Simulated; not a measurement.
# 64SiO₂–25Y₂O₃–11Al₂O₃ (mol %) glass: distribution of bond angles

A 64SiO₂–25Y₂O₃–11Al₂O₃ (mol %) glass at 3.40 g/cm³. 164 atoms were held at 5000 K as a melt, then quenched to 300 K at 300 K/ps, with the pair potential of Pedone and co-workers (2006); then Y took the place of Er. After that cell and atoms were relaxed with PBE, which took the density from 3.34 to 3.40 g/cm³.

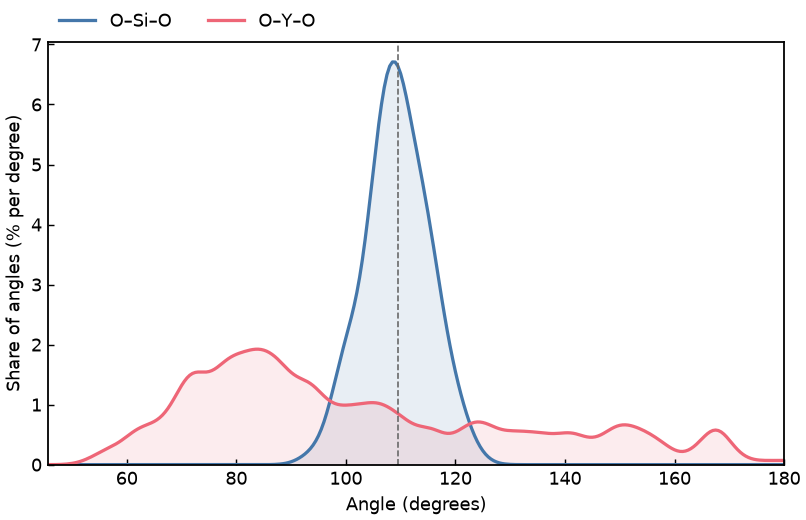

The O–Si–O angles average 109.3° with a standard deviation of 5.7°; every Si atom has four neighbours, and a regular tetrahedron has 109.5° (dashed). The O–Y–O angles average 102.6° with a standard deviation of 29.9°; 12 of the 22 Y atoms have six neighbours, 5 five and 5 seven, counted to 3.0 Å. The curves are smoothed by 2.5°.

Unless a measurement is named, the values are calculated.

Cost of the run (cell relaxation, PBE, Y11Al5Si14O52, 164 atoms, k-mesh 1×1×1, cutoff 420 eV): 23 min of wall time on 4 threads of Arm Neoverse V2, shared host.
